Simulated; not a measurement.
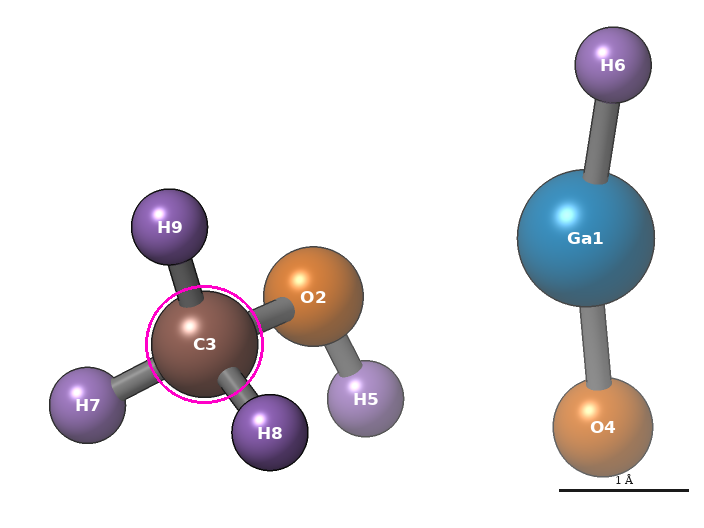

Orthographic view. Depth is shown by fading: the farther an atom, the more it takes the colour of the background. Computed geometry: PBE0-D4/def2-TZVP optimisation.

Question: Name the neighbours of the circled atom.

Answer: The circled atom is C3; it is bonded to O2, H7, H8, H9.

Question: Of O2 and C3, which is nearer the viewer?

Answer: C3; the bond to O2 points away from the viewer, so it looks shorter than its 1.42 Å.

Question: Which two atoms are farthest apart in space?

Answer: H6 and H7, 4.86 Å.

The PBE0-D4/def2-TZVP run behind this (9 atoms in its input) needed 17 s of wall time on 4 threads (processor not recorded). The program was a development build.
